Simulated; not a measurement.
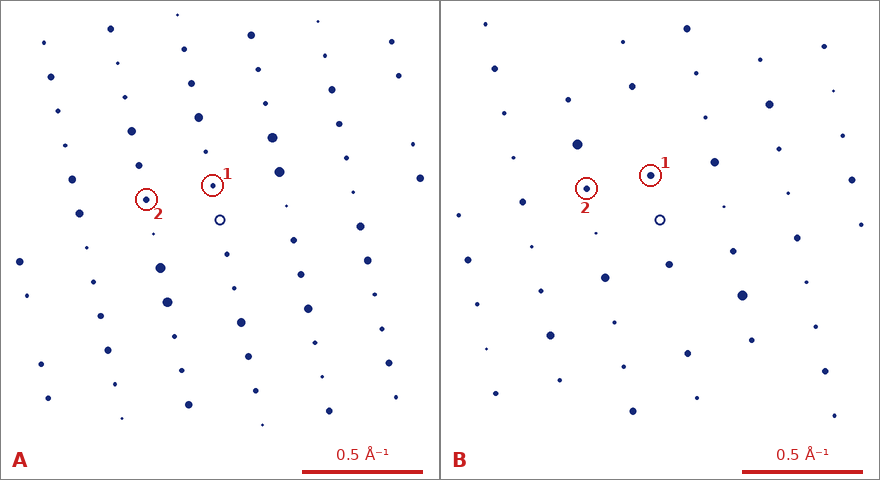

Kinematic electron diffraction patterns (200 kV, B = 0.5 Å², same scale) along [010] of the run's own cell, for the start and the end of one relaxation of Al2Ge2Os with the program, DFT, PAW plane waves, pbesol. k mesh 8×8×5. The start is a generated model structure, and the relaxation ends in the nearest stationary point of its symmetry, not necessarily the ground state. Spot 1 is 0 0 -1 and spot 2 is -1 0 -1 in both.

Start structure:

```
CELL_PARAMETERS angstrom
2.02910 3.51450 0.00000
-2.02910 3.51450 0.00000
0.00000 0.00000 6.86465
ATOMIC_POSITIONS crystal
Os 0.00000 0.00000 0.00000
Ge 0.33333 0.33333 0.25850
Ge 0.66667 0.66667 0.74150
Al 0.33333 0.33333 0.63230
Al 0.66667 0.66667 0.36770
```

**Which pattern belongs to the start structure, and which to the relaxed one?**

A is the start: its cell gives d(1) = 6.865 Å, d(2) = 3.128 Å and an angle of 62.9°. B is the relaxed structure, with d(1) = 5.269 Å (-23.2 %), d(2) = 3.007 Å (-3.9 %) and 55.2°.

**Name reflections whose intensity changes strongly on relaxation.**

1 0 -2 goes from 93 to 0.98 % of the strongest spot; 2 0 2 goes from 36 to 0.75 % of the strongest spot; 0 0 4 goes from 26 to 1 % of the strongest spot.

**Summarise the relaxation behind the change.**

The volume changed by -16.7 % to 16.32 Å³ an atom; with the mean shift removed, the atoms moved by up to 1.05 Å relative to the cell; the space group stayed P-3m1 (No. 164); the free energy fell by 740 meV an atom. Relaxed cell: a = 4.228 Å, b = 4.228 Å, c = 5.269 Å, α = 90.00°, β = 90.00°, γ = 60.00°.

The run behind this (5 atoms in its input) needed 2 min of wall time on 2 threads of Arm Neoverse V1, with a peak memory of 0.46 GiB. Launch command: `dft run input.yaml --threads 2 --pin off --max-ram 3584MiB --backend cpu --events-out ev --progress --plain --runs-dir out`. The host was shared with other jobs. The program was a development build.
